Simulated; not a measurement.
# Bands of 1T-SrI₂ monolayer along high-symmetry lines

1T-SrI₂ monolayer, with a = 4.720 Å in the plane. These bands were calculated with the PBE functional (a plane-wave cutoff of 420 eV and 12 × 12 × 1 k-points). Zero is the top of the valence band.

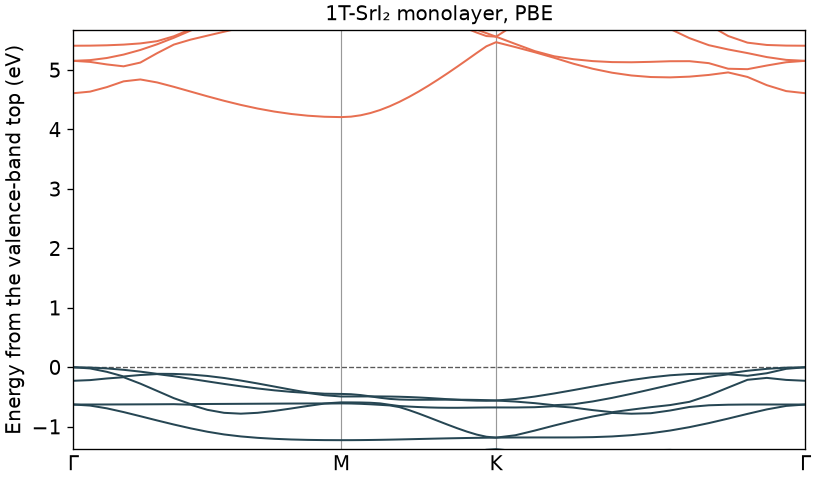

Along this path the valence-band top lies at Γ and the conduction-band bottom at M. That makes an indirect gap of 4.21 eV. Vertical transitions start at 4.61 eV, at Γ. The uppermost set of filled bands, five in number, spans 1.2 eV on these lines. Gaps from PBE tend to fall short of measured ones, often by a third or more. Spin–orbit coupling is left out.

Run time: 12 s on 2 threads of Intel Xeon Platinum 8559C (Emerald Rapids), shared host (SCF, bands and DOS, PBE-D3(BJ), SrI2, 3 atoms, k-mesh 12×12×1, cutoff 420 eV).
